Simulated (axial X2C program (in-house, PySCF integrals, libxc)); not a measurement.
## Run report: MoO, relativistic diatomic calculation

System: MoO, single determinant with M_S = 2 and |Λ| = 1.
Method: PBE0, spin-free X2C-1e, Mo dyall-cv3z, O dyall-av3z (cores contracted) (axial X2C program (in-house, PySCF integrals, libxc)).

## Input file
```
{"zs": [42, 8], "q": 0, "bas": ["dyall-cv3z", "dyall-av3z"], "levels": ["PBE0", "HF", "M06"], "cc": true, "r0": 1.78, "thr": -1.0, "nmax": 90, "npts": 10, "nst": 2, "ntry": 6}
```

The line is the task of a batch: nuclear charges, charge, bases, the levels to run, a first guess of the distance and further settings. This report covers PBE0 without spin-orbit coupling. The log is that of the reference distance 1.685 Å, started from orbitals converged before.

The run was one of a batch that the task file lists, launched with:
```bash
python <driver script> task.json out
```

## Output
```
spin-free X2C-1e  PBE0
basis functions 208  fitting functions 965  grid points 5072
iter        total energy     max residual
   1      -4123.353856495     2.87e-05
   2      -4123.353856500     1.66e-05
converged
one-electron -5897.01905803  Coulomb 1801.12012971  exact exchange -32.68289534  xc functional -100.29342327  nuclear repulsion 105.52139043
```

## The points of the curve

| R (Å) | E (hartree) | dipole (D; origin at the first atom, positive when the second is positive) | highest filled (eV) | lowest empty (eV) |
| --- | --- | --- | --- | --- |
| 1.584 | −4123.343765 | −2.32 | −4.85 | −2.52 |
| 1.634 | −4123.351682 | −2.80 | −5.05 | −2.67 |
| 1.685 | −4123.353857 | −3.24 | −5.24 | −2.83 |
| 1.744 | −4123.350884 | −3.72 | −5.44 | −2.99 |
| 1.803 | −4123.343685 | −4.13 | −5.60 | −3.14 |

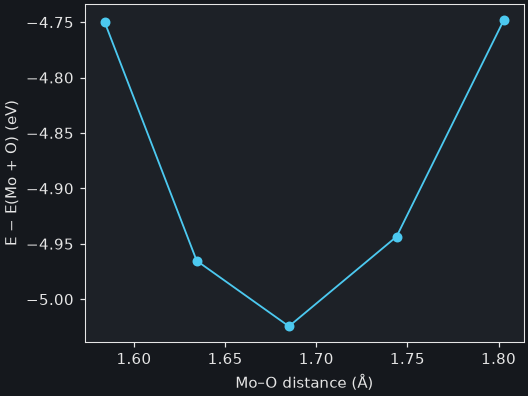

Energy at 5 bond lengths, for one set of occupations held fixed; the line joins the points. A polynomial of degree 3 through 5 points gives rₑ = 1.682 Å, ωₑ = 965.3 cm⁻¹ and Bₑ = 0.4333 cm⁻¹. The minimum lies 5.02 eV below Mo + O, each computed as one determinant at the same level.

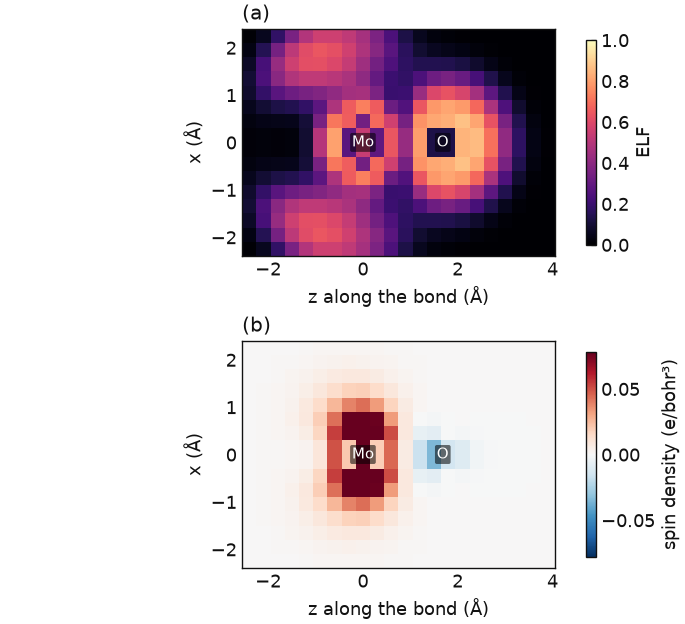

(a) electron localisation function; (b) spin density, in a plane that holds the axis, at 1.69 Å, on points 0.3 Å apart (one half computed, the other mirrored); the structure near the nuclei is finer than these points.

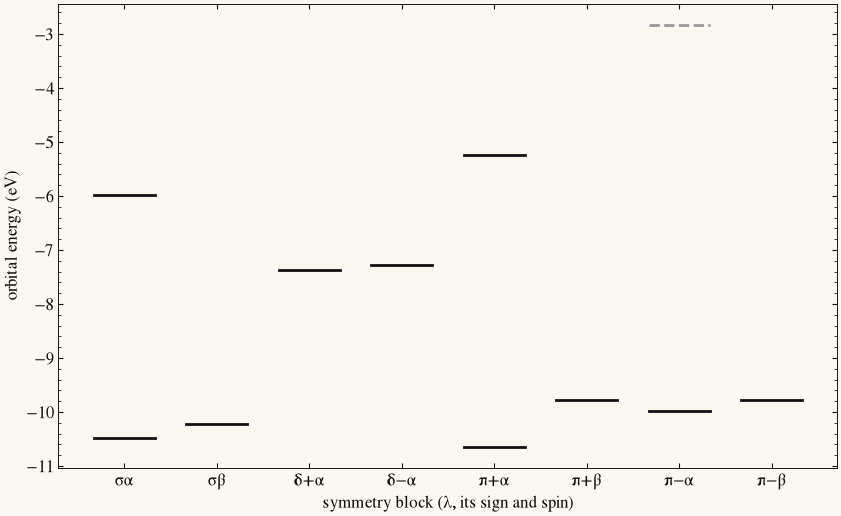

Orbital energies near the frontier at 1.69 Å, filled (solid) and empty (dashed); a label such as π−α means λ = −1 and α spin. The highest filled orbital (π+α; 52 % Mo d, 25 % O p) lies at −5.24 eV, the lowest empty one (π−α; 48 % Mo d, 25 % Mo p) at −2.83 eV.

## Key numbers

- outcome: converged
- bond length rₑ: 1.682 Å
- ωₑ: 965.3 cm⁻¹
- energy at the minimum: −4123.35385 hartree
- depth below the fragments: 5.02 eV
- largest ⟨S²⟩ along the curve: 6.10
- hardware: 1 thread of INTEL XEON PLATINUM @ 2.10GHz (Emerald Rapids), 24 GiB of memory available, shared host
- wall time: 7.5 s
- peak memory: 0.78 GiB

## Notes

To bear in mind: 5 of the 10 points asked for were kept.
